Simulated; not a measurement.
# Cd: a trial structure relaxed

Aim: relax Cd from this start, Hg type (P2_1/c, No. 14), and see where it ends.

Program: an electronic-structure code. Level of theory: DFT PBE, scalar-relativistic, plane waves, PAW. These are calculated values, not measurements.

### 1 The starting structure

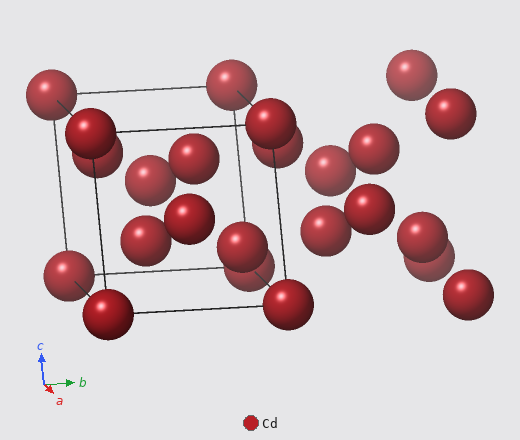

Start, viewed slightly off an axis; cadmium red. 1×2×1 cells are drawn. Atoms on the faces are drawn again on the opposite ones.

Structure file:

```cif
data_structure
_symmetry_space_group_name_H-M 'P 1'
_symmetry_Int_Tables_number 1
_cell_length_a 5.1942
_cell_length_b 5.6457
_cell_length_c 5.6400
_cell_angle_alpha 90.000
_cell_angle_beta 114.400
_cell_angle_gamma 90.000
_cell_volume 150.62
loop_
_atom_site_label
_atom_site_type_symbol
_atom_site_fract_x
_atom_site_fract_y
_atom_site_fract_z
_atom_site_occupancy
Cd1 Cd 0.00000 0.00000 0.00000 1
Cd2 Cd 0.00000 0.50000 0.50000 1
Cd3 Cd 0.42500 0.36000 0.26500 1
Cd4 Cd 0.57500 0.86000 0.23500 1
Cd5 Cd 0.57500 0.64000 0.73500 1
Cd6 Cd 0.42500 0.14000 0.76500 1
```

### 2 Quick check of gap, pressure and forces

Contents of input.yaml:

```yaml
crystal:
  lattice:
    - [5.1942206249, 0.0, 0.0]
    - [0.0, 5.645713203, 0.0]
    - [-2.3298908527, 0.0, 5.1362173981]
  atoms:
    - { symbol: Cd, position: [0.0, 0.0, 0.0] }
    - { symbol: Cd, position: [0.0, 0.5, 0.5] }
    - { symbol: Cd, position: [0.425, 0.36, 0.265] }
    - { symbol: Cd, position: [0.575, 0.86, 0.235] }
    - { symbol: Cd, position: [0.575, 0.64, 0.735] }
    - { symbol: Cd, position: [0.425, 0.14, 0.765] }
basis:
  ecutwfc: 420
kpoints:
  mp_grid: { grid: [4, 4, 4] }
hamiltonian:
  xc: pbe
scf:
  occupations: { method: gaussian, width: 0.1 }
  lower_state_search: "off"
output:
  forces: true
  stress: true
  eigenvalues: true
```

What it wrote, shortened:

```text
Warning: RAYON_NUM_THREADS=4 ignored (pool sized by the plan → 4); use --threads N
[...]
Pseudopotentials: kind: paw
Pseudopotential: Cd, paw, valence charge 20, recommended cutoff 420 eV (normal), Cd.paw
Functional definition: PBE
[...]
Crystal: 6 atoms, lattice volume = 150.620 Å³
Basis set: ecut = 420 eV, 2945 PW (Γ), exchange–correlation on 72×80×80 points (8 copies of the dense FFT grid, shifted against one another)
Bands: 72, of which v1, the nominal top of the filled ones, is band 60 counted from 1 (59 counted from 0)
Symmetry: 4 space group operations
Space group: P21/c (ITA 14), of the structure as read, at distance tolerance 5.3e-5 Å
k-points: 30 of 64
[...]
SCF converged after 7 iterations
Free energy (F): -49525.796928 eV
[...]
E sigma→0 (E₀):  -49525.788968 eV
Entropy (-TS):   -0.015919 eV (-2.653 meV/atom)
Fermi energy:    12.084940 eV
[...]
--- Forces (eV/Å), atoms counted from 1 ---
  atom   1  Cd     0.00000000     0.00000000    -0.00000000
  atom   2  Cd     0.00000000     0.00000000     0.00000000
  atom   3  Cd    -0.20245909    -0.03710590    -0.32250251
  atom   4  Cd     0.20245909    -0.03710590     0.32250251
  atom   5  Cd     0.20245909     0.03710590     0.32250251
  atom   6  Cd    -0.20245909     0.03710590    -0.32250251
[...]
--- Stress (GPa, compression-positive) ---
        4.015542       0.000000       1.525026
        0.000000       1.598267       0.000000
        1.525026       0.000000       0.538310
  P = ⅓ Tr σ = 2.0507 GPa (20.507 kbar)
--- Band table (eV; the first three rows and the last of 30) ---
[...]
```

It took 4.4 s on 4 threads of an Arm CPU, shared host; peak memory 0.61 GiB.

The probe gives pressure 2.1 GPa, largest force 0.38 eV/Å, gap on this mesh none (metal). By this gap the next run takes a mesh of 8×8×8.

(Continued in part 2 of 3.)
